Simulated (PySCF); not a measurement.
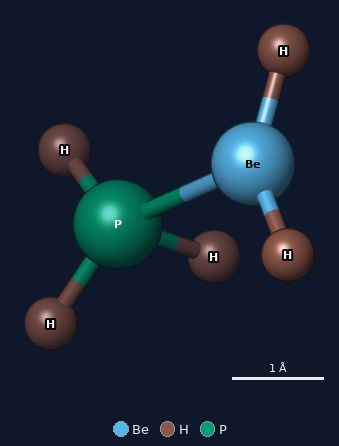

Fig. 1: The input geometry (ball-and-stick view, seen at a tilt). Sticks mark near contacts.

## Run report: BePH5, geometry relaxation

- system: BePH5
- method: PBE0-D3(BJ)/def2-TZVPD geometry optimisation, gas phase (PySCF 2.14.0)

The input:
```
{"job": {"xc": "PBE0", "basis": "def2-TZVPD", "d3": "d3bj", "grid": 2, "kind": "geom", "shake": 0.01}, "charge": 0, "multiplicity": 1, "parts": [{"atoms": "0-2", "charge": 0, "multiplicity": 1}, {"atoms": "3-6", "charge": 0, "multiplicity": 1}]}
Be     0.292159    -0.342214    -0.072985
H      0.417974     0.072785    -1.309981
H     -0.505241    -0.181717     0.965040
P      1.653347    -2.053889     0.324581
H      0.659553    -2.925991    -0.173054
H      2.662375    -2.742929    -0.267446
H      1.743360    -2.739988     1.528360
```

The first line tells a small driver script what to run in PySCF; the rest is the geometry in Å.

Machine: 1 CPU thread, shared host.

Launched with:
```bash
OMP_NUM_THREADS=1 python <driver script> task.json out
```

Output:
```
step   0  E = -358.90025645  max force = 0.023311
step   1  E = -358.90661384  max force = 0.007300
step   2  E = -358.90730095  max force = 0.005108
step   3  E = -358.90766818  max force = 0.003298
step   4  E = -358.90800246  max force = 0.002287
step   5  E = -358.90821168  max force = 0.001570
step   6  E = -358.90831917  max force = 0.001095
step   7  E = -358.90835020  max force = 0.000771
step   8  E = -358.90836193  max force = 0.000381
optimisation converged
```

Trajectory as extended XYZ (Å, eV, eV/Å), 9 frames, from step=0 to step=8:
```
7
Properties=species:S:1:pos:R:3:forces:R:3 step=0 energy=-9766.17342
Be    0.2922   -0.3422   -0.0730    0.1580   0.2574   0.0104
H     0.4180    0.0728   -1.3100    0.1892   0.0867  -0.6733
H    -0.5052   -0.1817    0.9650   -0.2115  -0.1537   0.5687
P     1.6534   -2.0539    0.3246   -1.1987   0.1487   0.3464
H     0.6595   -2.9260   -0.1731   -0.1630  -0.0185  -0.1020
H     2.6624   -2.7429   -0.2675    1.1745  -0.3142  -0.8022
H     1.7434   -2.7400    1.5284    0.0515  -0.0064   0.6520
7
Properties=species:S:1:pos:R:3:forces:R:3 step=1 energy=-9766.34641
Be    0.3414   -0.2715   -0.1152   -0.0265   0.0944   0.1846
H     0.5696    0.1044   -1.4003    0.0454  -0.0587   0.0344
H    -0.4453   -0.1450    0.9934    0.0087   0.0149  -0.0796
P     1.5388   -2.1178    0.3637   -0.2343  -0.3754  -0.1660
H     0.5760   -3.0381   -0.1288    0.0805   0.0783  -0.0271
H     2.6441   -2.6690   -0.3231    0.0348   0.0404   0.0542
H     1.6990   -2.7768    1.6053    0.0914   0.2062  -0.0006
7
Properties=species:S:1:pos:R:3:forces:R:3 step=2 energy=-9766.36511
Be    0.3415   -0.2740   -0.0997    0.0740   0.0257   0.0480
H     0.5814    0.1069   -1.3787    0.0006   0.0134  -0.0066
H    -0.4421   -0.1531    1.0069   -0.0038   0.0046  -0.0235
P     1.5290   -2.1385    0.3288   -0.2626  -0.0693  -0.1033
H     0.5795   -3.0704   -0.1546    0.0525  -0.0192   0.0352
H     2.6544   -2.6888   -0.3239    0.0356   0.0343   0.0835
H     1.6800   -2.6959    1.6162    0.1037   0.0105  -0.0333
7
Properties=species:S:1:pos:R:3:forces:R:3 step=3 energy=-9766.37510
Be    0.3442   -0.2706   -0.0924    0.0912  -0.0131  -0.0351
H     0.5949    0.1217   -1.3656   -0.0075   0.0425  -0.0137
H    -0.4466   -0.1469    1.0053   -0.0126   0.0066   0.0179
P     1.5055   -2.1568    0.3080   -0.1696   0.0796  -0.0326
H     0.5794   -3.1159   -0.1551    0.0326  -0.0868   0.0415
H     2.6563   -2.6845   -0.3151    0.0235   0.0272   0.0105
H     1.6900   -2.6608    1.6099    0.0423  -0.0561   0.0116
7
Properties=species:S:1:pos:R:3:forces:R:3 step=4 energy=-9766.38420
Be    0.3491   -0.2645   -0.0890    0.0487  -0.0429  -0.0890
H     0.6135    0.1493   -1.3538    0.0048   0.0488   0.0001
H    -0.4534   -0.1305    0.9976   -0.0073   0.0127   0.0410
P     1.4708   -2.1783    0.2897   -0.0507   0.1176   0.0543
H     0.5868   -3.1888   -0.1389    0.0270  -0.0965   0.0259
H     2.6513   -2.6631   -0.3103    0.0005   0.0154  -0.0665
H     1.7056   -2.6380    1.5997   -0.0231  -0.0551   0.0343
7
Properties=species:S:1:pos:R:3:forces:R:3 step=5 energy=-9766.38989
Be    0.3505   -0.2612   -0.0922   -0.0121  -0.0428  -0.0706
H     0.6309    0.1727   -1.3479    0.0195   0.0305   0.0149
H    -0.4575   -0.1134    0.9904    0.0041   0.0188   0.0292
P     1.4435   -2.1917    0.2839    0.0237   0.0463   0.0807
H     0.6015   -3.2494   -0.1160    0.0202  -0.0511  -0.0039
H     2.6400   -2.6357   -0.3171   -0.0169   0.0058  -0.0774
H     1.7147   -2.6352    1.5940   -0.0385  -0.0075   0.0271
7
Properties=species:S:1:pos:R:3:forces:R:3 step=6 energy=-9766.39282
Be    0.3479   -0.2624   -0.0966   -0.0484  -0.0297  -0.0338
H     0.6487    0.1906   -1.3414    0.0229   0.0129   0.0184
H    -0.4587   -0.1004    0.9873    0.0129   0.0173   0.0065
P     1.4240   -2.2027    0.2811    0.0402  -0.0164   0.0563
H     0.6197   -3.2982   -0.0988    0.0073   0.0009  -0.0104
H     2.6271   -2.6140   -0.3315   -0.0181   0.0016  -0.0340
H     1.7150   -2.6268    1.5948   -0.0169   0.0134  -0.0029
7
Properties=species:S:1:pos:R:3:forces:R:3 step=7 energy=-9766.39366
Be    0.3426   -0.2651   -0.1002   -0.0396  -0.0157  -0.0001
H     0.6591    0.1955   -1.3378    0.0171   0.0027   0.0096
H    -0.4604   -0.0938    0.9857    0.0076   0.0128  -0.0054
P     1.4186   -2.2059    0.2835    0.0256  -0.0303   0.0137
H     0.6273   -3.3127   -0.0918   -0.0059   0.0124  -0.0091
H     2.6197   -2.6055   -0.3409   -0.0071   0.0022  -0.0052
H     1.7168   -2.6263    1.5966    0.0024   0.0159  -0.0036
7
Properties=species:S:1:pos:R:3:forces:R:3 step=8 energy=-9766.39398
Be    0.3381   -0.2681   -0.1012   -0.0196  -0.0065   0.0083
H     0.6678    0.1977   -1.3332    0.0094   0.0000   0.0017
H    -0.4632   -0.0895    0.9845    0.0016   0.0050  -0.0070
P     1.4158   -2.2093    0.2833    0.0075  -0.0110  -0.0062
H     0.6300   -3.3208   -0.0894   -0.0066   0.0099   0.0022
H     2.6160   -2.6026   -0.3467   -0.0008   0.0015   0.0067
H     1.7192   -2.6212    1.5976    0.0084   0.0011  -0.0057
```

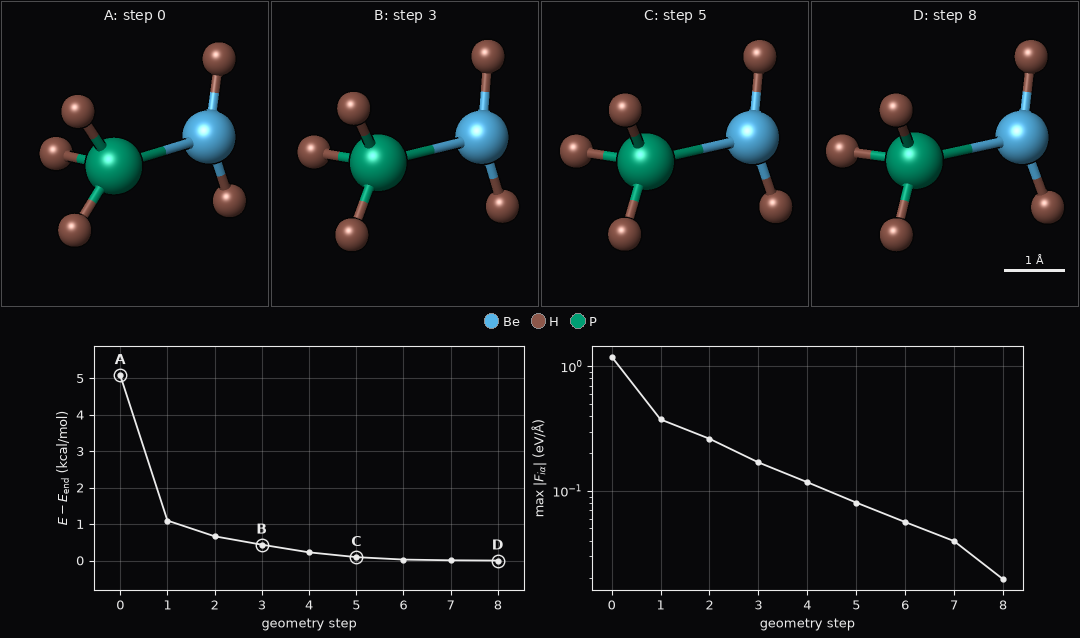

Fig. 2: Frames of the relaxation (ball-and-stick view, seen at a tilt) above the curves, on which the letters mark them (steps are counted from 0).

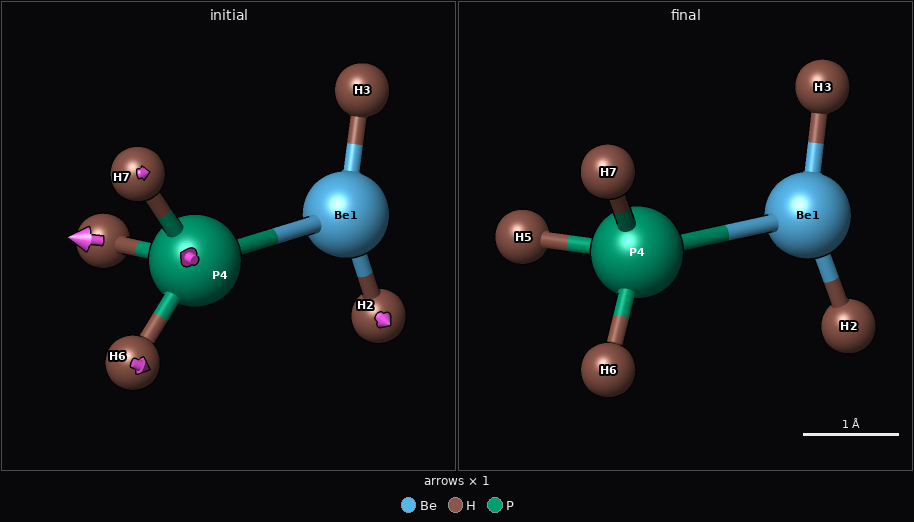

Fig. 3: Before (left) and after (right) the relaxation, at one scale (ball-and-stick view, seen at a tilt). The pink arrows give the displacements, at true length. The largest move after the best rigid fit is that of H5, 0.41 Å. Largest moves by element: H 0.41 Å, P 0.26 Å, Be 0.05 Å. Among the contacts that change: P4–H6 1.358 → 1.411 Å, Be1–H2 1.311 → 1.358 Å, Be1–H3 1.319 → 1.361 Å, Be1–P4 2.223 → 2.253 Å. Among the angles that change: Be1–P4–H5 88.9° → 111.5°, Be1–P4–H6 140.2° → 124.8°, H2–Be1–H3 139.7° → 145.3°. After 8 geometry steps the energy has fallen by 5.09 kcal/mol. The largest force component goes from 1.2 to 0.02 eV/Å. (Atoms are counted from 1 in the order of the input.)

Summary:

```csv
quantity,value
outcome,converged
total energy,−358.908362 hartree
dipole moment,4.63 D
point group,C1
wall time,19 s
peak memory,0.45 GiB
```

Hardware used: one thread of Intel Xeon 6975P-C. The machine was shared with other jobs.
